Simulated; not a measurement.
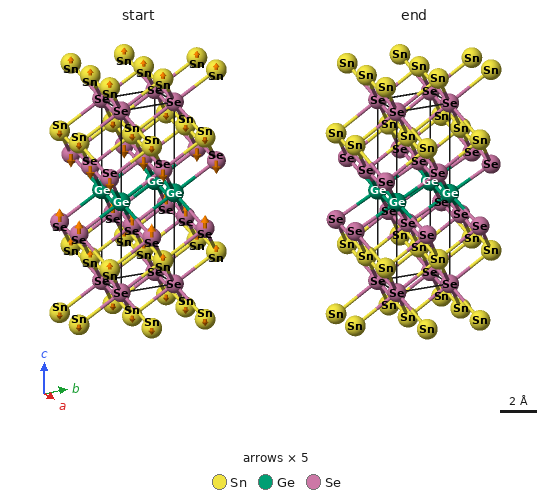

The structure of a crystal of Sn₂GeSe₃ (a generated structure, set up in P-3m1) (coarse preliminary run) before (left) and after (right) a relaxation, at one scale. The orange arrows give the displacements (the part carried along by the change of the cell is left out), 5 times their true length.

Style: ball-and-stick. Shown: the cell of the calculation, slightly off an axis.

Level of theory: DFT PBE, scalar-relativistic, plane waves, PAW. Set-up: plane-wave cutoff 420 eV; k-point mesh 6 × 6 × 2; occupations gaussian; smearing width 0.1 eV; no spin polarisation; cell and atoms relaxed; force threshold 0.04 eV/Å; at most 70 steps.

> What changed between the two?

Over 2 accepted moves (3 points after the start) the energy falls by 21.1 meV per atom. Largest force component: 0.58 eV/Å at the start, 0.014 eV/Å at the end. Pressure: −1.12 GPa at the start and −0.09 GPa at the end. At 1 point the geometry stayed and the basis and grid were re-selected for the new cell (energy shift of 0.1 meV per atom at most each time). The largest moves relative to the cell, 0.15 Å, are those of Se atoms. By element the largest moves are Se 0.15 Å, Sn 0.08 Å. Ge stays in place. The drawn cell changes as follows: a = b 4.227 → 4.182 Å (−1.1 %), c 10.354 → 10.288 Å (−0.6 %); the volume changes by −2.7 %. Among the contacts that change: Ge–Se 2.989 → 2.875 Å, Se–Sn 2.989 → 3.005 Å. Bond angles that change, for instance: Sn–Se–Ge 180.0° → 176.3°, Se–Ge–Se 90.0° → 86.7°, Ge–Se–Ge 90.0° → 93.3°. The space group stays P-3m1 (No. 164). Cost: 11 s on 1 thread of AMD EPYC 9R45 96-Core Processor (Zen 5), with other jobs on the host, peak memory 0.55 GiB.
